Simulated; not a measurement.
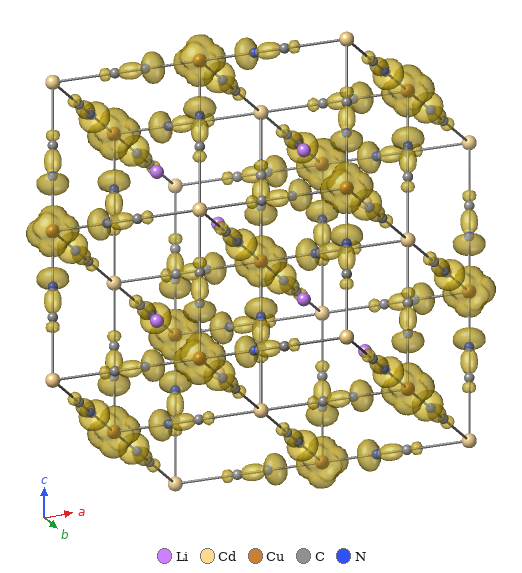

Li2CdCuC6N6. Isosurface of the spin density at +0.02 e/Å³ (yellow), seen at an oblique angle. Sticks mark near contacts.

Space group Fm-3m; a structure generated by program, which may or may not match a known phase; spin-polarised.

Method: DFT PBE, scalar-relativistic, plane waves, PAW.

In a PAW calculation such maps are meaningful between the atoms, not at the nuclei.

Li2CdCuC6N6, 64 atoms, a = 11.33 Å, b = 11.33 Å, c = 11.33 Å, α = 90.00°, β = 90.00°, γ = 90.00°.

Describe the spin distribution.

The largest spin moments sit on Cu: +0.6 μB (×4) in one cell of 64 atoms: parallel main moments, as they must be, since the calculation's own cell holds one magnetic site. The cell of the calculation (16 atoms) carries 1.0 μB of net spin moment.

Time and hardware: the PBE cell relaxation behind this (16 atoms in its input) took 3.2 min of wall time on one thread of Intel Xeon 6975P-C (Granite Rapids), with a peak memory of 1.1 GiB. The host was shared with other jobs. The program was a development build.
